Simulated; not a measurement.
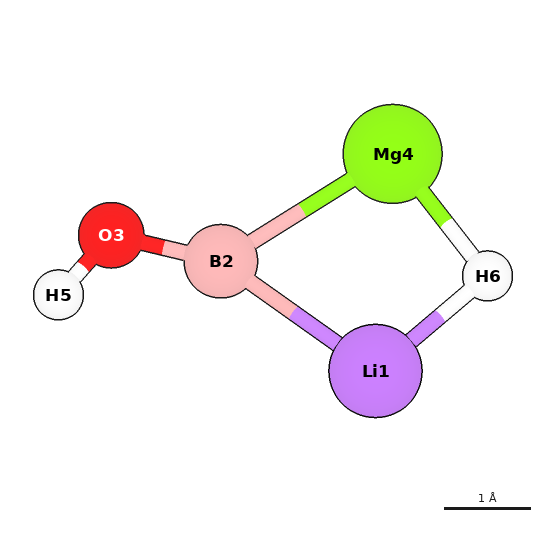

The geometry was computed by an optimisation with PBE0-D4/def2-TZVP. No frequency run is at hand to confirm it as a minimum.

> What is the geometry at O3?

O3 has 2 neighbours (B2 at 1.33, H5 at 0.96 Å); the arrangement is bent.

> What is the geometry at Mg4?

Mg4 has 2 neighbours (B2 at 2.40, H6 at 1.90 Å); the arrangement is bent.

> What is the geometry at Li1?

Li1 has 2 neighbours (B2 at 2.28, H6 at 1.76 Å); the arrangement is bent.

> What is the dihedral angle B2–Mg4–H6–Li1?

0° in size, that is syn (eclipsed).

Cost: the PBE0-D4/def2-TZVP relaxation behind this (6 atoms in its input) needed 70 s (wall time) on 2 threads of Arm Neoverse V2. The host was shared, and the program was a development build.
